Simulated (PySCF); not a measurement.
# NMR shielding calculation of C2H7BF3N

System: C2H7BF3N.
Method: GIAO PBE0/pcSseg-1 NMR shielding, non-relativistic, gas phase (PySCF 2.14.0).

The geometry comes from this level: GFN2-xTB. Figures and captions count atoms from 1; the log counts them from 0 in places.

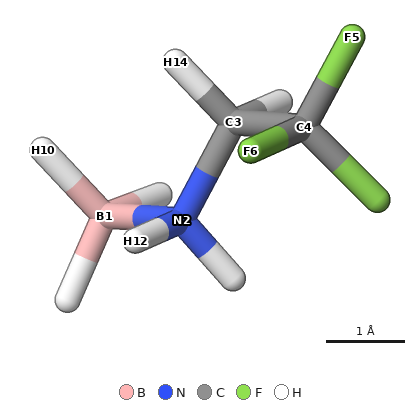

The structure as given in the input (stick view, seen at a tilt; atoms are numbered from 1 in the order of the input). Bond lengths as drawn: B–H 1.19 Å, B–N 1.66 Å, C–C 1.53 Å, C–F 1.33 to 1.34 Å, C–H 1.09 Å, C–N 1.45 Å and H–N 1.02 Å.

Input:
```
{"job": {"kind": "nmr", "xc": "PBE0", "basis": "pcSseg-1"}, "charge": 0, "multiplicity": 1}
B      2.033824     0.014240     0.000356
N      0.462817    -0.528249     0.013924
C     -0.480869     0.525228    -0.303539
C     -1.923441     0.026621    -0.291660
F     -2.798296     0.989987    -0.581894
F     -2.109959    -0.964134    -1.179068
F     -2.263149    -0.474017     0.907359
H      2.686285    -0.939582     0.274038
H      2.082052     0.870588     0.823906
H      2.222977     0.414253    -1.103262
H      0.302067    -0.906917     0.943449
H      0.419048    -1.286126    -0.662069
H     -0.379522     1.332475     0.426908
H     -0.254512     0.925161    -1.295591
```

The first line tells a small driver script what to run in PySCF; the rest is the geometry in Å.

Machine: 1 CPU thread, shared host.

Command:
```bash
OMP_NUM_THREADS=1 python <driver script> task.json out
```

The program's output:
```
coarse grid: 11920 points
cycle   1  E = -458.8293770557  dE =  9.178e-01  |g| = 9.242e-01  |ddm| = 3.041e+00
cycle   2  E = -458.7082795706  dE =  1.211e-01  |g| = 1.336e+00  |ddm| = 1.274e+00
cycle   3  E = -458.9918747304  dE = -2.836e-01  |g| = 8.008e-02  |ddm| = 6.781e-01
cycle   4  E = -458.9933037400  dE = -1.429e-03  |g| = 3.381e-02  |ddm| = 1.039e-01
cycle   5  E = -458.9935682045  dE = -2.645e-04  |g| = 4.845e-03  |ddm| = 2.770e-02
cycle   6  E = -458.9935721578  dE = -3.953e-06  |g| = 1.979e-03  |ddm| = 4.208e-03
final grid: 117032 points
cycle   7  E = -459.0488661740  dE = -5.595e-05  |g| = 6.972e-03  |ddm| = 2.615e-02
cycle   8  E = -459.0488627400  dE =  3.434e-06  |g| = 8.635e-03  |ddm| = 1.123e-02
cycle   9  E = -459.0488773839  dE = -1.464e-05  |g| = 9.352e-04  |ddm| = 5.535e-03
cycle  10  E = -459.0488775374  dE = -1.535e-07  |g| = 1.949e-04  |ddm| = 7.010e-04
cycle  11  E = -459.0488775436  dE = -6.255e-09  |g| = 5.917e-05  |ddm| = 1.521e-04
cycle  12  E = -459.0488775444  dE = -7.100e-10  |g| = 1.326e-05  |ddm| = 4.793e-05
```

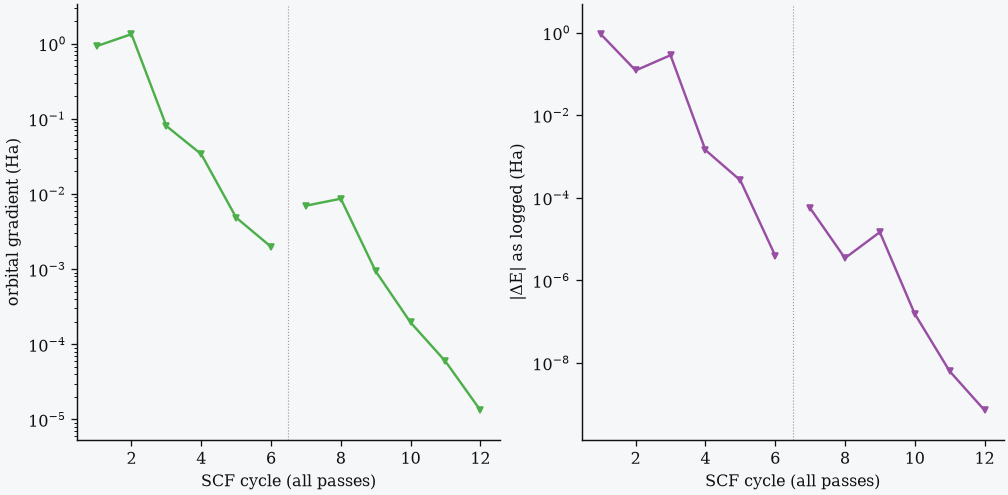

Convergence of the self-consistent field: orbital gradient and size of the energy change against the SCF cycle. The dotted line marks the change from a coarse to the final integration grid. The first 6 cycles use a coarse grid, the final grid takes over at cycle 7, and the field converges after 12 cycles in all.

```
converged SCF energy = -459.0488775444

GIAO shielding tensors (ppm)
atom      isotropic    diamagn.    paramagn.     s11        s22        s33       span
  0 B      121.685     187.713     -66.028    104.039    105.125    155.891     51.852
  1 N      220.474     319.990     -99.516    206.600    224.897    229.925     23.326
  2 C      133.361     248.776    -115.416    111.300    128.370    160.412     49.111
  3 C       53.894     243.462    -189.568     51.527     54.796     55.360      3.833
  4 F      261.381     469.402    -208.020    177.156    267.002    339.987    162.832
  5 F      262.891     473.565    -210.674    172.531    268.268    347.874    175.343
  6 F      262.982     474.191    -211.210    172.658    268.433    347.854    175.196
  7 H       29.416      29.596      -0.180     26.460     27.226     34.560      8.100
  8 H       29.682      29.907      -0.225     26.753     27.590     34.703      7.950
  9 H       29.682      29.845      -0.162     26.752     27.591     34.704      7.951
 10 H       28.572      32.641      -4.068     20.793     27.487     37.437     16.644
 11 H       28.572      32.197      -3.625     20.795     27.488     37.434     16.639
 12 H       28.336      30.027      -1.691     23.983     28.841     32.184      8.201
 13 H       28.339      29.727      -1.388     23.991     28.846     32.181      8.191
```

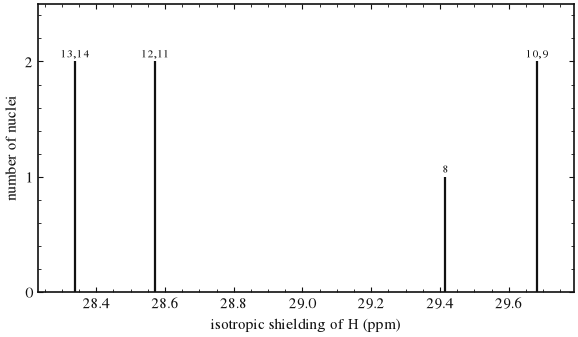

Isotropic shieldings of the hydrogen nuclei in this fixed geometry, labelled by atom number; shielding grows to the right, so chemical shift grows to the left. The least shielded is H13 (28.3 ppm), the most shielded H9 (29.7 ppm).

Summary:

```json
{"quantity": "outcome", "value": "converged"}
{"quantity": "total energy", "value": "−459.048878 hartree"}
{"quantity": "HOMO", "value": "−8.21 eV"}
{"quantity": "LUMO", "value": "0.40 eV"}
{"quantity": "dipole moment", "value": "3.12 D"}
{"quantity": "isotropic shielding, B", "value": "121.7 ppm"}
{"quantity": "isotropic shielding, N", "value": "220.5 ppm"}
{"quantity": "isotropic shielding, C", "value": "53.9 to 133.4 ppm"}
{"quantity": "isotropic shielding, F", "value": "261.4 to 263.0 ppm"}
{"quantity": "isotropic shielding, H", "value": "28.3 to 29.7 ppm"}
{"quantity": "wall time", "value": "15 s"}
{"quantity": "peak memory", "value": "0.71 GiB"}
```

Hardware: one thread of Intel Xeon Platinum 8488C. The machine was shared with other jobs.
